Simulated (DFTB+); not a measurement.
# Energy and gradient calculation of GeSiH$_{4}$O$_{2}$

GeSiH$_{4}$O$_{2}$, SMILES [OH][Ge][O][SiH3], computed with GFN2-xTB, R-SCC, dispersion built in, COSMO solvent acetonitrile (DFTB+ 25.1).

The geometry comes from this level: PBE0-D4/def2-TZVP.

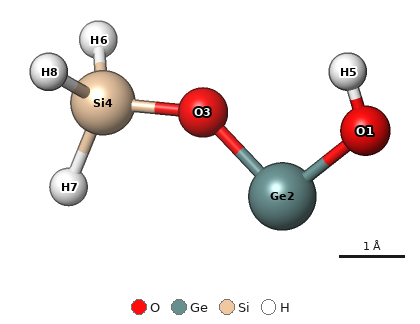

Fig. 1: The structure as given in the input (ball-and-stick view, seen at a tilt; atoms are numbered from 1 in the order of the input). Sticks mark near contacts.

The input (dftb_in.hsd):
```
# GFN2-XTB energy and gradient
Geometry = GenFormat {
  <<< "geo.gen"
}

Hamiltonian = xTB {
  Method = "GFN2-xTB"
  Solvation = Cosmo {
    Solvent = fromName {
      "acetonitrile"
    }
    RadiiScaling {
      O = 1.1
      Ge = 1.1
      Si = 1.1
      H = 1.1
    }
    AngularGrid = 194
    FreeEnergyShift [kcal/mol] = 0.0
    Solver = DomainDecomposition {
      MaxMoment = 10
      Accuracy = 1e-08
    }
  }
}

Analysis {
  PrintForces = Yes
}

Options {
  WriteResultsTag = Yes
}

InputVersion = 25.1
```

File geo.gen:
```
8 C
O Ge Si H
   1  1      1.410100      2.505300      0.149500
   2  2      1.623900      0.902600     -0.581400
   3  1      0.084300      0.200200      0.031000
   4  3     -0.715100     -1.229100     -0.056600
   5  4      0.587200      2.577300      0.646600
   6  4     -2.046000     -1.018000     -0.682500
   7  4      0.048600     -2.214700     -0.872700
   8  4     -0.900800     -1.780800      1.310300
```

Launched with:
```bash
dftb+ > run.log
```

What the program printed:
```
|  DFTB+ development version (commit: a23bfb2)

Reading input file 'dftb_in.hsd'
Parser version: 14

--------------------------------------------------------------------------------

Processed input in HSD format written to 'dftb_pin.hsd'

Starting initialization...
--------------------------------------------------------------------------------
OpenMP threads:              1
Chosen random seed:          117177840
Current stacksize:           unlimited
Mode:                        Static calculation
Self consistent charges:     Yes
SCC-tolerance:                 0.100000E-04
Max. scc iterations:                    100
Shell resolved Hubbard:      Yes
Spin polarisation:           No
Nr. of up electrons:            12.000000
Nr. of down electrons:          12.000000
Periodic boundaries:         No
Electronic solver:           Relatively robust
Mixer:                       Broyden mixer
Mixing parameter:                  0.200000
Nr. of chrg. vec. in memory:            100
Max. SCC-cycles:                        100
tblite library version:      0.3.0
-> parametrization:          GFN2-xTB
-> repulsion:                Yes
-> dispersion:               Yes
-> halogen bonding:          No
-> electrostatics:           Yes
   -> isotropic:             Yes
   -> anisotropic:           Yes
   -> third-order:           Yes
Electronic temperature:              0.950045E-03 H      0.258520E-01 eV
Initial charges:             Set automatically (system chrg:   0.000E+00)
Included shells:             O:  s, p
                            Ge:  s, p, d
                            Si:  s, p, d
                             H:  s
Solvation:                   conductor like screening model
Dielectric constant:           3.750000E+01
Free energy shift:             0.000000E+00 H      0.000000E+00 eV
Grid points:                   1.552000E+03 total           194 per atom
Solver:                      domain decomposition
SASA model:                  No
Solvated fields rescaled:    Yes
Extra options:
                             Mulliken analysis
                             Force calculation
Force type                   original

--------------------------------------------------------------------------------

***  Geometry step: 0

 iSCC Total electronic   Diff electronic      SCC error
    1   -0.13829367E+02    0.00000000E+00    0.15476777E+01
    2   -0.13975863E+02   -0.13829367E+02    0.10771472E+01
    3   -0.14031612E+02   -0.14649666E+00    0.63480270E+00
    4   -0.14034674E+02   -0.55748288E-01    0.39406812E+00
    5   -0.14038977E+02   -0.30621478E-02    0.23773569E+00
    6   -0.14045051E+02   -0.43027877E-02    0.51201236E-01
    7   -0.14044840E+02   -0.60744685E-02    0.43169037E-01
    8   -0.14045364E+02    0.21062750E-03    0.19306630E-01
    9   -0.14045465E+02   -0.52331435E-03    0.62251612E-02
   10   -0.14045491E+02   -0.10175254E-03    0.38949879E-02
   11   -0.14045535E+02   -0.25973933E-04    0.13075535E-02
   12   -0.14045531E+02   -0.43845961E-04    0.62261117E-03
   13   -0.14045527E+02    0.42151524E-05    0.67484933E-03
   14   -0.14045531E+02    0.41251365E-05    0.40942594E-04
   15   -0.14045531E+02   -0.37096751E-05    0.70121385E-04
   16   -0.14045530E+02   -0.26762991E-06    0.61322210E-05

Total Energy:                      -13.9936115435 H         -380.7855 eV
Extrapolated to 0K:                -13.9936115435 H         -380.7855 eV
Total Mermin free energy:          -13.9936115435 H         -380.7855 eV
Force related energy:              -13.9936115435 H         -380.7855 eV

Cavity information written to dftbp.cosmo

--------------------------------------------------------------------------------
--------------------------------------------------------------------------------
SCC                                    +       0.37 ( 96.2%)       0.38 ( 96.5%)
--------------------------------------------------------------------------------
Missing                                +       0.01 (  3.8%)       0.01 (  3.5%)
Total                                  =       0.38 (100.0%)       0.40 (100.0%)
--------------------------------------------------------------------------------
```

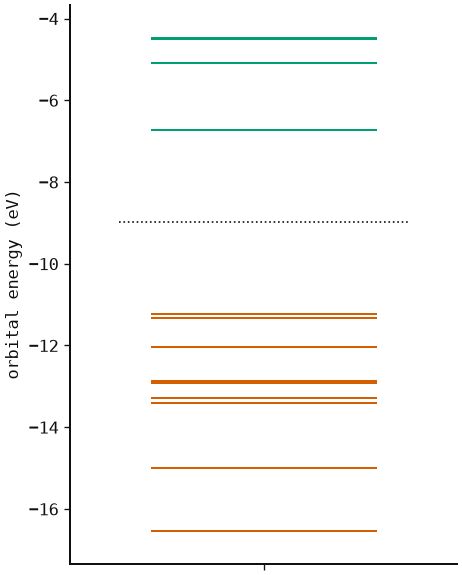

Fig. 2: Orbital energies near the frontier; the dotted line parts filled from empty levels, and levels within 0.02 eV of each other stand side by side. Highest filled −11.22 eV, lowest empty −6.72 eV, 4.50 eV apart.

Summary:

- outcome: converged
- Mermin free energy: −13.993612 hartree
- solvation energy: −0.012140 hartree
- basis functions: 30
- largest force: 0.784 eV/Å
- HOMO: −11.22 eV
- LUMO: −6.72 eV
- dipole moment: 2.04 D
- hardware: 1 thread of Intel Xeon (Sapphire Rapids), 32 GiB of memory available, shared host
- peak memory: 0.072 GiB

Remarks:

Settings noted for this run: angular_grid.

The DFTB+ run behind this (8 atoms in its input) took 0.44 s of wall time on one thread of Intel Xeon Platinum 8488C (Sapphire Rapids). The machine was shared, so the time is rough.
